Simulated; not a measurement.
**B2PLYP/6-31G(d) (spherical functions) run of C4H11N (diethylamine)**

Aim: the energy change on altering one bond length of C4H11N (diethylamine) at B2PLYP/6-31G* (spherical functions), from 2 runs. 

The results are computed with an electronic-structure code.

54 further runs of the same task are left out: 54 set aside as unsound or not needed. Runs told in other sessions of the task aren't counted.

## Step 1: The molecule

C4H11N: 16 atoms, total charge 0, spin state singlet. As SMILES, `CCNCC`. The coordinates come from a PBE0-D4/def2-TZVP relaxation. This is one conformer, not always the lowest.

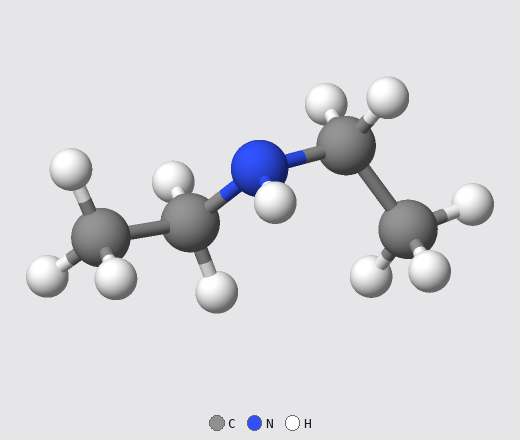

Viewed from a chosen angle; carbon grey, nitrogen blue, hydrogen white.

## Step 2: The energy at B2PLYP/6-31G(d) (spherical functions)

Contents of in.yaml:

```yaml
crystal:
  periodic: [false, false, false]
  atoms:
    - {symbol: C, position_ang: [-1.712740, -0.492820, -1.206840]}
    - {symbol: C, position_ang: [-0.604440, -1.273510, -0.509700]}
    - {symbol: "N", position_ang: [0.101250, -0.585120, 0.552340]}
    - {symbol: C, position_ang: [0.853390, 0.582430, 0.142670]}
    - {symbol: C, position_ang: [1.608300, 1.172020, 1.315590]}
    - {symbol: H, position_ang: [-2.204300, -1.110860, -1.962930]}
    - {symbol: H, position_ang: [-1.330400, 0.399090, -1.708010]}
    - {symbol: H, position_ang: [-2.475540, -0.174780, -0.489710]}
    - {symbol: H, position_ang: [0.140650, -1.589020, -1.248970]}
    - {symbol: H, position_ang: [-1.021550, -2.193680, -0.088140]}
    - {symbol: H, position_ang: [-0.543140, -0.336010, 1.294140]}
    - {symbol: H, position_ang: [1.562990, 0.261850, -0.629140]}
    - {symbol: H, position_ang: [0.231330, 1.368130, -0.318190]}
    - {symbol: H, position_ang: [2.272190, 0.426980, 1.758390]}
    - {symbol: H, position_ang: [2.203880, 2.033190, 1.004770]}
    - {symbol: H, position_ang: [0.918100, 1.512110, 2.093740]}
basis:
  gaussian:
    orbitals: 6-31G_st_-spherical.json
hamiltonian:
  xc: {name: B2PLYP}
correlation:
  frozen_orbitals: {C: 1, H: 0, "N": 1}
accuracy: high
output: {orbitals: {seedname: orbitals}}
```

The basis set 6-31G* is read from a file made from the Basis Set Exchange's data (not shown).

On the command line:

```sh
$ dft run in.yaml --threads 1 --pin off --max-ram 3480MiB --events-out events.jsonl --progress --plain --runs-dir runs
```

Output:

```text
Warning: RAYON_NUM_THREADS=1 ignored (pool sized by the plan → 1); use --threads N
Functional definition: B2PLYP
  name "B2PLYP"
  parameter a = 0.53
  parameter c = 0.27
  exchange = (1 - a)*b88_x + a*exact_x
  correlation = (1 - c)*lyp_c + c*(mp2_os + mp2_ss)
2420 factors; integrals over basis functions are off by at most 8.0e-9 eV
mean field evaluation 1: about -5799.0018 eV, gradient 4.4e1 eV
mean field evaluation 2: about -5798.9910 eV, gradient 4.4e1 eV
mean field evaluation 4: about -5803.6715 eV, gradient 3.3e0 eV
mean field evaluation 8: about -5803.6942 eV, gradient 2.0e-1 eV
mean field evaluation 16: about -5803.6943 eV, gradient 1.4e-5 eV
mean field -5803.69432083 eV, -213.2818324051 hartree, gradient 3.1e-8 eV, S^2 0.000000; 0 other end points of the search recorded, 0 dependent functions left out
5 core orbitals not correlated: weight in the atoms' cores, before any rotation towards them, 1.000 or more for the frozen orbitals, at most 0.000 for the correlated occupied ones
reference -5803.69434590 eV, -213.2818333264 hartree; 16, 16 occupied and 71, 71 virtual orbitals, 2420 factors
second order -22.60255406 eV of doubles, -0.00000000 eV of singles
Total energy: -5809.79703549 eV, -213.5061030325 hartree
```

Wall time 16 s (1 thread of Arm Neoverse V1, shared host); peak memory 0.35 GiB.

## Step 3: The distorted shape, same level

Contents of in.yaml:

```yaml
basis:
  gaussian:
    orbitals: 6-31G_st_-spherical.json
crystal:
  periodic: [false, false, false]
  atoms:
    - symbol: C
      position_ang: [-2.280395, -0.236367, -0.589420]
    - symbol: C
      position_ang: [-1.172095, -1.017057, 0.107720]
    - symbol: "N"
      position_ang: [-0.466405, -0.328667, 1.169760]
    - symbol: C
      position_ang: [0.285735, 0.838883, 0.760090]
    - symbol: C
      position_ang: [1.040645, 1.428473, 1.933010]
    - symbol: H
      position_ang: [-2.771955, -0.854407, -1.345510]
    - symbol: H
      position_ang: [-1.898055, 0.655543, -1.090590]
    - symbol: H
      position_ang: [-3.043195, 0.081673, 0.127710]
    - symbol: H
      position_ang: [-0.427005, -1.332567, -0.631550]
    - symbol: H
      position_ang: [-1.589205, -1.937227, 0.529280]
    - symbol: H
      position_ang: [-1.110795, -0.079557, 1.911560]
    - symbol: H
      position_ang: [1.562990, 0.261850, -0.629140]
    - symbol: H
      position_ang: [-0.336325, 1.624583, 0.299230]
    - symbol: H
      position_ang: [1.704535, 0.683433, 2.375810]
    - symbol: H
      position_ang: [1.636225, 2.289643, 1.622190]
    - symbol: H
      position_ang: [0.350445, 1.768563, 2.711160]
output: {orbitals: {seedname: orbitals}}
accuracy: high
correlation:
  frozen_orbitals: {C: 1, H: 0, "N": 1}
hamiltonian:
  xc: {name: B2PLYP}
```

The basis set 6-31G* is read from a file made from the Basis Set Exchange's data (not shown).

On the command line:

```sh
$ dft run in.yaml --threads 1 --pin off --max-ram 3480MiB --events-out events.jsonl --progress --plain --runs-dir runs
```

Output:

```text
Warning: RAYON_NUM_THREADS=1 ignored (pool sized by the plan → 1); use --threads N
Functional definition: B2PLYP
  name "B2PLYP"
  parameter a = 0.53
  parameter c = 0.27
  exchange = (1 - a)*b88_x + a*exact_x
  correlation = (1 - c)*lyp_c + c*(mp2_os + mp2_ss)
2428 factors; integrals over basis functions are off by at most 6.4e-9 eV
mean field evaluation 1: about -5795.3638 eV, gradient 4.4e1 eV
mean field evaluation 2: about -5795.3539 eV, gradient 4.4e1 eV
mean field evaluation 4: about -5800.1477 eV, gradient 5.4e0 eV
mean field evaluation 8: about -5800.2272 eV, gradient 1.5e-1 eV
mean field evaluation 16: about -5800.2272 eV, gradient 9.5e-6 eV
mean field -5800.22722882 eV, -213.1544191240 hartree, gradient 2.5e-8 eV, S^2 0.000000; 0 other end points of the search recorded, 0 dependent functions left out; unrestricted orbitals would lower it
5 core orbitals not correlated: weight in the atoms' cores, before any rotation towards them, 1.000 or more for the frozen orbitals, at most 0.000 for the correlated occupied ones
reference -5800.22725467 eV, -213.1544200738 hartree; 16, 16 occupied and 71, 71 virtual orbitals, 2428 factors
second order -23.43500817 eV of doubles, -0.00000000 eV of singles
Total energy: -5806.55470687 eV, -213.3869496535 hartree
```

Run time: 16 s. Hardware: 1 thread of Arm Neoverse V1, shared host; peak memory 0.35 GiB.

## Step 4: What came out

Level: B2PLYP/6-31G* (spherical functions), 5 core orbitals frozen.

| quantity | value |
| --- | --- |
| first shape: total energy | -213.50610 Eh |
| first shape: HOMO energy (SCF part's orbitals) | -7.34 eV |
| first shape: LUMO energy (SCF part's orbitals) | 3.94 eV |
| first shape: HOMO–LUMO gap (SCF part's orbitals) | 11.29 eV |
| distorted shape: total energy | -213.38695 Eh |
| distorted shape: HOMO energy (SCF part's orbitals) | -7.38 eV |
| distorted shape: LUMO energy (SCF part's orbitals) | 0.44 eV |
| distorted shape: HOMO–LUMO gap (SCF part's orbitals) | 7.82 eV |
| energy change with the C4–H12 bond stretched from 1.096 to 1.973 Å | 3.242 eV |

**Reading.** With the C4–H12 bond stretched from 1.096 to 1.973 Å the energy rises by 3.24 eV (313 kJ/mol). The first shape isn't relaxed at this level, so the change isn't measured from a minimum. A restricted reference can't describe the breaking bond well at this length. The restricted solution (distorted shape) is unstable to spin breaking: an unrestricted one lies lower.
